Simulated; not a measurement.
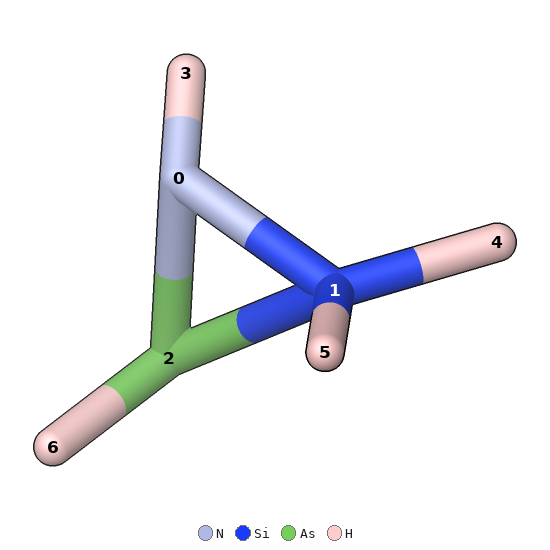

The picture shows the input geometry. Atoms are numbered from 0, in the order of the input.

Input file:

```yaml
crystal:
  periodic: [false, false, false]
  atoms:
    - {symbol: N, position_ang: [-0.754549, -0.721490, 0.018475]}
    - {symbol: Si, position_ang: [-0.048169, 0.844806, -0.021899]}
    - {symbol: As, position_ang: [1.096902, -1.083960, -0.485934]}
    - {symbol: H, position_ang: [-1.438275, -1.070612, -0.636961]}
    - {symbol: H, position_ang: [-0.339056, 1.762921, -1.149921]}
    - {symbol: H, position_ang: [0.002318, 1.549306, 1.277835]}
    - {symbol: H, position_ang: [1.542131, -1.348970, 0.952704]}
basis:
  gaussian: {orbitals: "6-31G*"}
hamiltonian: {xc: {name: revPBE}, dispersion: d4}
md: {timestep: 1 fs, n_steps: 30, ensemble: nvt_nose_hoover, temperature: 700, initial_velocities: maxwell_boltzmann, seed: 607}
```

Command:

```sh
dft run in.yaml --threads 2 --pin off --events-out ev --progress --plain --max-ram 4352MiB
```

Result (its end):

```
mean field -70258.09357303 eV, -2581.9373161625 hartree, gradient 5.9e-6 eV, S^2 0.000000; 1 other end points of the search recorded, 0 dependent functions left out
the calculation of the forces begins
reference -70258.09361508 eV, -2581.9373177079 hartree; 29, 29 occupied and 48, 48 virtual orbitals, 933 factors
md step    30: t =    30.00 fs  T =   322.5 K  F+E_penalty+E_count = -70258.53796341 eV  E_kin = 0.208415 eV  conserved = -70258.33834889 eV  (49 SCF iters, 5 dispersion substeps)
Total energy: -70258.53800546 eV, -2581.9536487532 hartree
Atom 0 at    -0.762938    -0.711640    -0.006161 Å, force     2.772869     2.392066     0.895280 eV/Å
Atom 1 at    -0.074160     0.883021    -0.014106 Å, force    -0.148395    -0.395256     0.473837 eV/Å
Atom 2 at     1.109721    -1.102034    -0.490775 Å, force    -0.378163     0.219491    -0.689748 eV/Å
Atom 3 at    -1.529872    -1.232448    -0.246470 Å, force    -2.498218    -1.651190    -1.047338 eV/Å
Atom 4 at    -0.190427     1.979907    -1.005357 Å, force    -0.168934    -0.102569    -0.745889 eV/Å
Atom 5 at    -0.154250     1.682333     1.249278 Å, force     0.119554    -0.327568     0.343475 eV/Å
Atom 6 at     1.529575    -1.395357     0.931208 Å, force     0.301287    -0.134973     0.770384 eV/Å
Dipole moment:    -0.115304    -0.008458    -0.040556 e Å
```

The calculation finished and met its thresholds.

Time and hardware: the calculation behind this (7 atoms in its input) took 38 s on 2 threads of Arm Neoverse V1. The host was shared with other jobs. The program was a development build.
